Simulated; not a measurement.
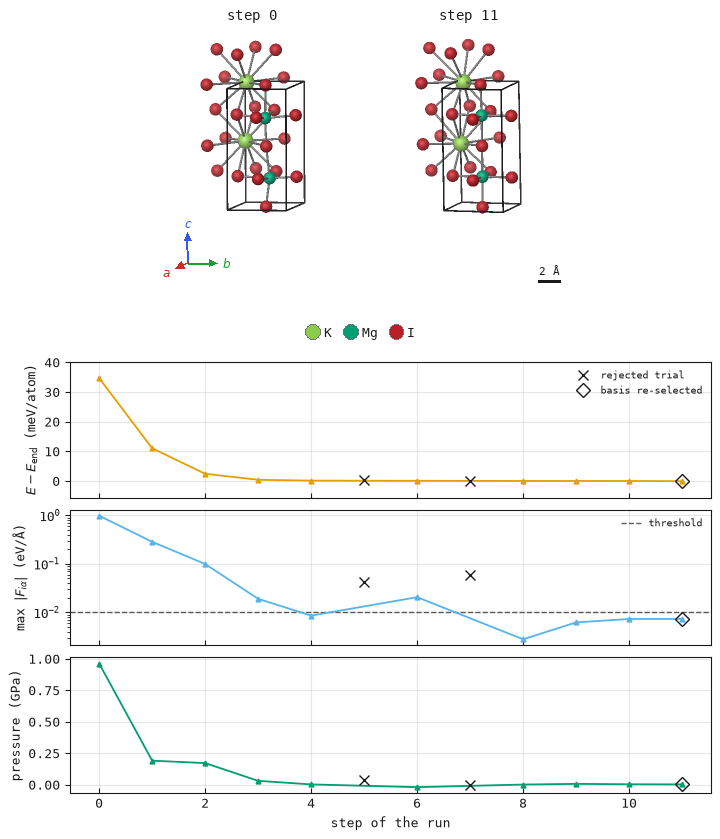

First and last geometry of a relaxation of crystalline KMgI$_{3}$ (built on the KZnF3-221 type type), with the history of the run. A ball-and-stick model of the cell of the calculation, seen slightly off an axis.

Case: shaken.

Level of theory: DFT, PBEsol, plane waves, PAW. Set-up: plane-wave cutoff 420 eV; k-point mesh 4 × 4 × 2; occupations fermi dirac; smearing width 0.05 eV; no spin polarisation; cell and atoms relaxed; force threshold 0.01 eV/Å; at most 120 steps.

**Read the history and describe the run.**

It converged. The atom that moves furthest relative to the cell is a Mg atom (0.36 Å roughly along [1 −3 1]). Largest moves by element: Mg 0.36 Å, K 0.35 Å, I 0.23 Å. Cell: a 5.741 → 5.766 Å (+0.4 %), b 5.726 → 5.764 Å (+0.7 %), c 11.447 → 11.522 Å (+0.7 %), α 88.4° → 90.3°, β 89.2° → 90.3°, γ 90.9° → 89.7°. Volume +1.8 %. Some distances before and after: I–K 4.087 → 4.540 Å, I–K 4.046 → 4.441 Å, I–K 4.149 → 4.525 Å, I–K 4.134 → 4.439 Å. Bond angles that change, for instance: I–Mg–I 164.9° → 179.4°, Mg–I–Mg 164.9° → 179.4°, I–Mg–I 166.1° → 178.3°. The space group stays P1 (No. 1). Over 8 accepted moves (11 points after the start) the energy falls by 34.7 meV per atom. Largest force component: 0.98 eV/Å at the start, 0.0073 eV/Å at the end. Pressure: 0.96 GPa at the start and 0.00 GPa at the end. The line search rejected the trial steps at points 5, 7 of the run, counted from 0. The SCF was repeated once at an unchanged geometry on a basis and grid sized afresh for the cell, which shifted the energy by 0.1 meV per atom at most.

| step | E − E(0), meV/atom | largest force component, eV/Å | pressure, GPa | volume, Å³/atom | note |
| --- | --- | --- | --- | --- | --- |
| 0 | 0.00 | 0.9848 | 0.96 | 37.611 |  |
| 1 | -23.64 | 0.2850 | 0.19 | 38.076 |  |
| 2 | -32.23 | 0.0993 | 0.17 | 37.831 |  |
| 3 | -34.25 | 0.0190 | 0.03 | 38.062 |  |
| 4 | -34.54 | 0.0086 | 0.00 | 38.181 |  |
| 5 | -34.25 | 0.0414 | 0.04 | 38.358 | rejected |
| 6 | -34.61 | 0.0205 | -0.02 | 38.270 |  |
| 7 | -34.52 | 0.0586 | 0.00 | 38.342 | rejected |
| 8 | -34.64 | 0.0028 | 0.00 | 38.260 |  |
| 9 | -34.65 | 0.0062 | 0.01 | 38.286 |  |
| 10 | -34.66 | 0.0073 | 0.00 | 38.294 |  |
| 11 | -34.72 | 0.0073 | 0.00 | 38.294 | same geometry, new basis |

Cost: the PBEsol relaxation behind this (10 atoms in its input) took 5.7 min on 2 threads of Arm Neoverse V1, with a peak memory of 0.88 GiB. Command: `dft run input.yaml --threads 2 --pin off --max-ram 2211MiB --backend cpu --events-out ev --progress --plain --runs-dir out`. The host was shared, and the program was a development build.
